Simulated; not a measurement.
**BFH2O···AlH3O: density, localisation and related maps**

```yaml
atoms:
  - { symbol: B, position_ang: [-0.1186, -0.1239, -0.5182] }
  - { symbol: F, position_ang: [-0.5207, -1.1599, 0.2165] }
  - { symbol: O, position_ang: [1.1477, -0.0880, -0.9657] }
  - { symbol: H, position_ang: [1.6812, -0.7920, -0.6211] }
  - { symbol: H, position_ang: [-0.9054, 0.6799, -0.8784] }
  - { symbol: O, position_ang: [0.2208, 1.0362, 1.8121] }
  - { symbol: Al, position_ang: [0.8691, 2.4771, 2.4542] }
  - { symbol: H, position_ang: [0.9065, 2.6566, 4.0270] }
  - { symbol: H, position_ang: [1.4007, 3.5472, 1.4307] }
  - { symbol: H, position_ang: [-0.1606, 0.3472, 2.3357] }
```

All numbers below come from RHF/6-31G* in the program.

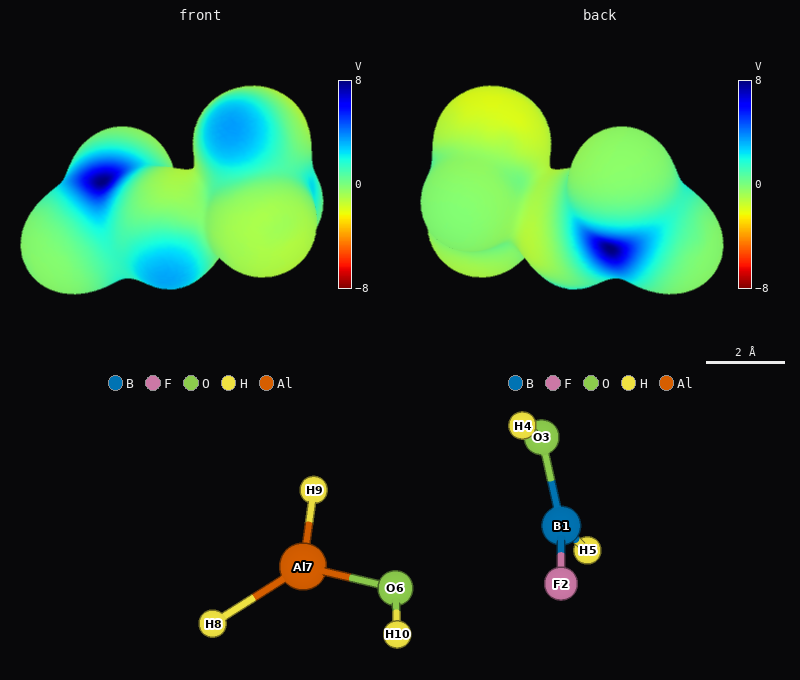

Figure 1. The molecular electrostatic potential painted on the density surface at 0.004 e/bohr³, seen from the front and from behind; the colour scale runs from red (negative) to blue (positive). The bare structure is drawn below in the same view.

**Describe the electrostatic potential map.**

The most negative region (about −1.9 V, or −44 kcal/mol for a unit charge) lies over O3, the most positive (about +7.3 V, or +168 kcal/mol for a unit charge) over Al7. O3 is a likely acceptor of a hydrogen bond.

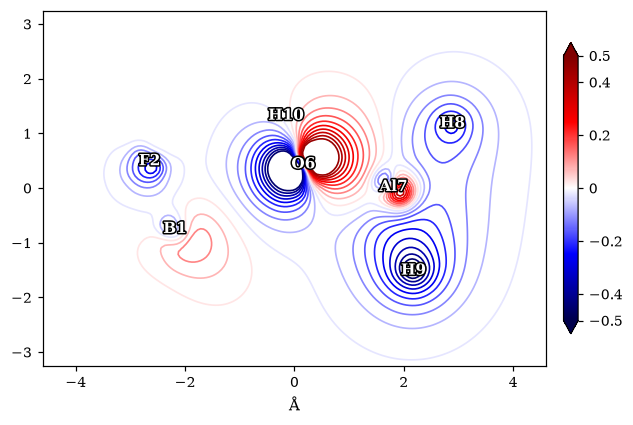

Figure 2. The HOMO−1 on the plane of atoms Al7, O6 and H10 (values in Å⁻³ᐟ²; the overall sign is arbitrary).

**Where does this orbital lie, and at what energy?**

By Hirshfeld shares it lies mainly on O6 (about 30 %), Al7 (about 20 %), H9 (about 15 %), H5 (about 10 %), B1 (about 10 %) and O3 (about 5 %). Its energy is −13.47 eV.

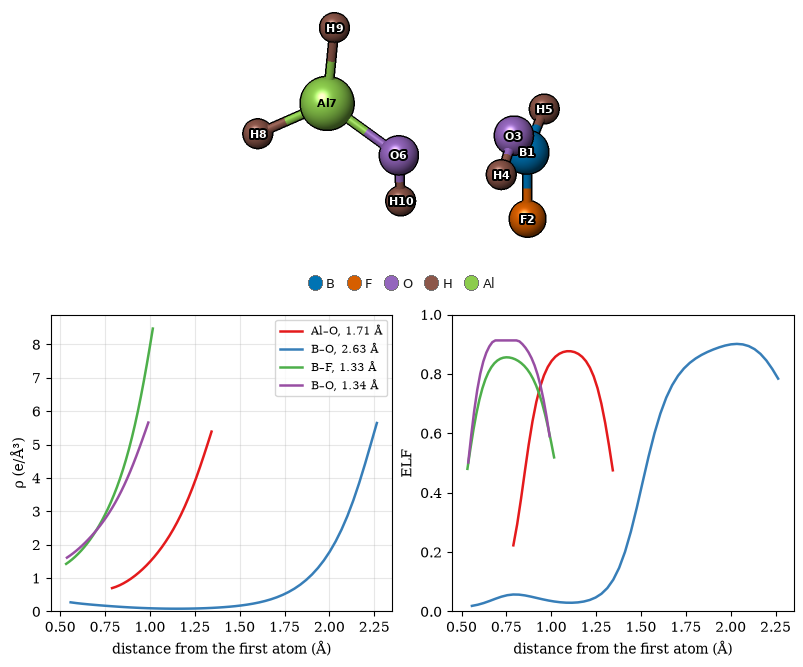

Figure 3. Electron density and electron localisation function along straight lines between neighbouring atoms. The curves leave out the atomic cores. The structure is drawn too.

**Compare the contacts.**

Al–O (1.71 Å): ρ is about 0.85 e/Å³ halfway; the ELF peaks at about 0.90 in the valence shell of O, 0.6 Å from its nucleus, and is about 0.45 at the midpoint.
B1···O6 (2.63 Å): the density falls to about 0.08 e/Å³ on the way; the ELF is about 0.10 at the midpoint.
B–F (1.33 Å): ρ at the midpoint is about 2.2 e/Å³; the ELF peaks at about 0.85 between the atoms: a shared but strongly polarised pair.
B–O (1.34 Å): the density is about 2.2 e/Å³ at the midpoint; the ELF peaks at about 0.90 between the atoms: a short, strongly polar bond.

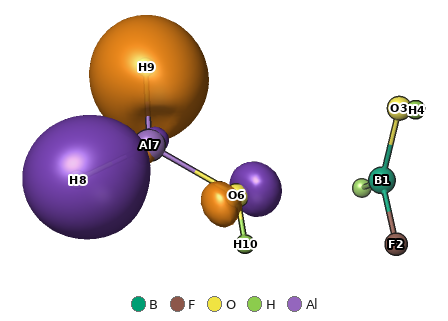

Figure 4. The HOMO at ±0.15 Å⁻³ᐟ² (orange and purple are the two phases), seen at a tilt.

**Describe this orbital and give its energy.**

Its weight (Hirshfeld) is mainly on Al7 (about 35 %), H8 (about 30 %) and H9 (about 25 %). Its energy is −11.75 eV.

Run time: the run behind this (10 atoms in its input) needed 41 s (wall time) on one thread of Arm Neoverse V1, with a peak memory of 0.16 GiB. Command: `dft run input.yaml --threads 1 --pin off --max-ram 2048MiB --backend cpu --events-out ev --progress --plain --runs-dir out`. The host was shared, and the program was a development build.
